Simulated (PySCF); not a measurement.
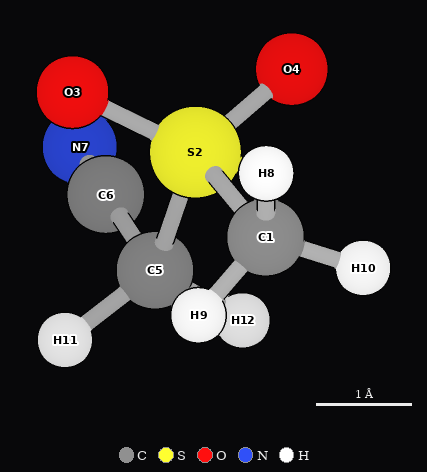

Figure 1. The input geometry (ball-and-stick view, seen at an oblique angle; atoms are numbered from 1 in the order of the input). Bond lengths as drawn: C–C 1.48 Å, C–H 1.08 to 1.21 Å, C–N 1.14 Å, C–S 1.82 to 1.85 Å and O–S 1.44 to 1.47 Å.

# NMR shielding calculation of C$_{3}$H$_{5}$NO$_{2}$S

System: C$_{3}$H$_{5}$NO$_{2}$S ((methylsulfonyl)acetonitrile), SMILES CS(=O)(=O)CC#N.
Method: GIAO PBE0/pcSseg-1 NMR shielding, non-relativistic, gas phase (PySCF 2.14.0).

The geometry comes from this level: GFN2-xTB, MD frame at 1999.5 fs, 400 K. Figures and captions count atoms from 1; the log counts them from 0 in places.

**The input**
```
{"job": {"kind": "nmr", "xc": "PBE0", "basis": "pcSseg-1", "pop": false}, "charge": 0, "multiplicity": 1}
C      3.807677    -1.864891     2.285208
S      3.371886    -0.086699     2.560926
O      3.056030     0.257714     3.949422
O      4.400095     0.714723     1.945426
C      1.793290     0.231730     1.709988
C      1.553013     1.673764     1.923511
N      1.332118     2.787085     1.890983
H      4.578909    -2.132449     2.990185
H      2.867002    -2.375358     2.511358
H      4.183279    -2.045110     1.273224
H      0.752061    -0.186899     2.154227
H      1.899304     0.081741     0.600262
```

The first line tells a small driver script what to run in PySCF; the rest is the geometry in Å.

Run as:
```bash
OMP_NUM_THREADS=1 python <driver script> task.json out
```

**The program's output**
```
coarse grid: 11216 points
cycle   1  E = -719.6779303322  dE =  1.564e+00  |g| = 1.251e+00  |ddm| = 3.382e+00
cycle   2  E = -718.4159503494  dE =  1.262e+00  |g| = 2.830e+00  |ddm| = 3.423e+00
cycle   3  E = -719.9794895646  dE = -1.564e+00  |g| = 1.824e-01  |ddm| = 2.574e+00
cycle   4  E = -719.9826408595  dE = -3.151e-03  |g| = 1.464e-01  |ddm| = 2.075e-01
cycle   5  E = -719.9866584317  dE = -4.018e-03  |g| = 5.867e-02  |ddm| = 1.176e-01
cycle   6  E = -719.9873806833  dE = -7.223e-04  |g| = 6.871e-03  |ddm| = 4.091e-02
cycle   7  E = -719.9873903014  dE = -9.618e-06  |g| = 2.385e-03  |ddm| = 7.400e-03
final grid: 105640 points
cycle   8  E = -720.0512504777  dE = -6.827e-06  |g| = 1.289e-02  |ddm| = 2.563e-02
cycle   9  E = -720.0511938384  dE =  5.664e-05  |g| = 2.128e-02  |ddm| = 2.691e-02
cycle  10  E = -720.0512827574  dE = -8.892e-05  |g| = 2.762e-03  |ddm| = 1.765e-02
cycle  11  E = -720.0512842161  dE = -1.459e-06  |g| = 3.338e-04  |ddm| = 2.183e-03
cycle  12  E = -720.0512842305  dE = -1.443e-08  |g| = 2.185e-04  |ddm| = 4.067e-04
cycle  13  E = -720.0512842391  dE = -8.598e-09  |g| = 3.896e-05  |ddm| = 1.785e-04
cycle  14  E = -720.0512842394  dE = -2.576e-10  |g| = 2.018e-05  |ddm| = 4.207e-05
```

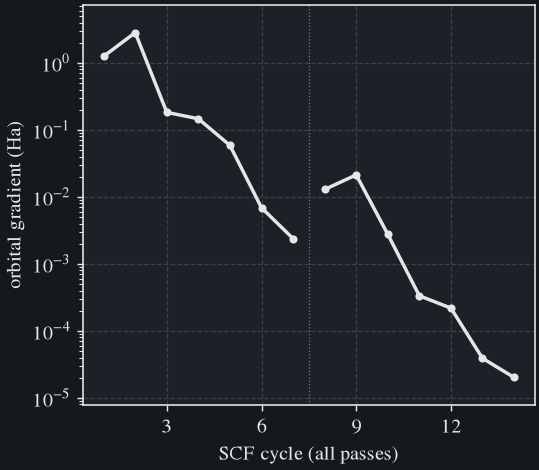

Figure 2. Convergence of the self-consistent field: orbital gradient against the SCF cycle. The dotted line marks the change from a coarse to the final integration grid. The first 7 cycles use a coarse grid, the final grid takes over at cycle 8, and the field converges after 14 cycles in all.

```
converged SCF energy = -720.0512842394

GIAO shielding tensors (ppm)
atom      isotropic    diamagn.    paramagn.     s11        s22        s33       span
  0 C      133.178     253.956    -120.778    100.235    111.435    187.864     87.629
  1 S      193.376    1046.046    -852.670     21.478    183.001    375.650    354.172
  2 O       70.073     390.978    -320.905     35.864     51.046    123.308     87.443
  3 O       77.250     393.671    -316.421     18.071     64.083    149.597    131.526
  4 C      131.007     257.562    -126.555    106.324    112.483    174.214     67.890
  5 C       72.491     268.974    -196.484    -37.104    -35.742    290.318    327.421
  6 N      -50.077     340.754    -390.831   -241.708   -206.560    298.037    539.745
  7 H       28.374      20.688       7.686     25.728     26.464     32.930      7.202
  8 H       28.904      31.266      -2.362     25.857     27.426     33.431      7.574
  9 H       28.242      29.755      -1.513     25.203     26.532     32.992      7.789
 10 H       24.885      32.140      -7.255     20.816     24.704     29.137      8.321
 11 H       26.995      36.731      -9.737     23.330     26.610     31.044      7.713
```

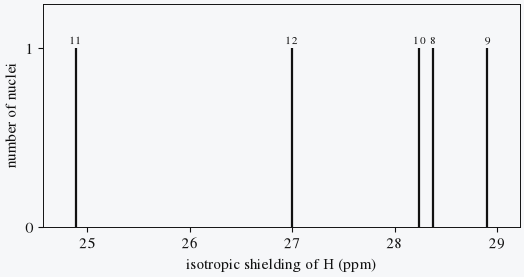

Figure 3. Isotropic shieldings of the hydrogen nuclei in this fixed geometry, labelled by atom number; shielding grows to the right, so chemical shift grows to the left. The least shielded is H11 (24.9 ppm), the most shielded H9 (28.9 ppm).

**Summary**

| quantity | value |
| --- | --- |
| outcome | converged |
| total energy | −720.051284 hartree |
| HOMO | −8.87 eV |
| LUMO | −0.59 eV |
| dipole moment | 7.47 D |
| isotropic shielding, C | 72.5 to 133.2 ppm |
| isotropic shielding, S | 193.4 ppm |
| isotropic shielding, O | 70.1 to 77.3 ppm |
| isotropic shielding, N | −50.1 ppm |
| isotropic shielding, H | 24.9 to 28.9 ppm |
| hardware | 1 CPU thread, shared host |
| wall time | 12 s |
| peak memory | 0.75 GiB |

Hardware: one thread of Arm Neoverse V2. The machine was shared with other jobs.
